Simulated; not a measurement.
# Bond lengths in Al₀.₈₇₅In₀.₁₂₅As

A zinc-blende alloy, Al₀.₈₇₅In₀.₁₂₅As, in a cell of 64 atoms, relaxed to a mean lattice constant of 5.781 Å. Computed with PBE (a plane-wave cutoff of 420 eV and 2 × 2 × 2 k-points). The mixed sites were filled at random, and cell and atoms were relaxed.

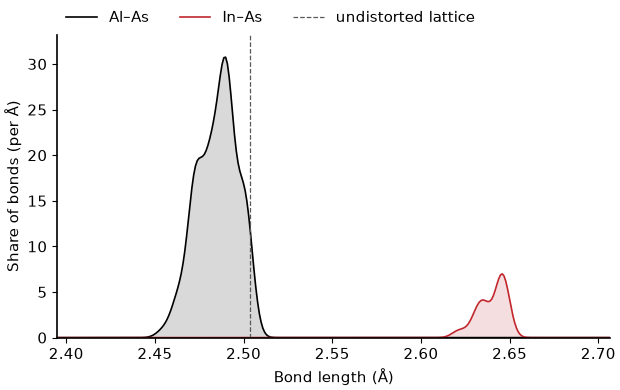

Al–As bonds average 2.485 Å and In–As bonds 2.640 Å. On the undistorted lattice of this size all of them would measure 2.503 Å (dashed). X-ray diffraction sees that mean lattice; the bonds keep much of their own lengths by bending the angles. The curves are smoothed by 0.004 Å.

The run (cell relaxation, PBE, Al7InAs8, 64 atoms, k-mesh 2×2×2, cutoff 420 eV) took 20 s on 1 × NVIDIA H100 80GB HBM3 with 6 threads of AMD EPYC 7R13 (Zen 3), shared host.
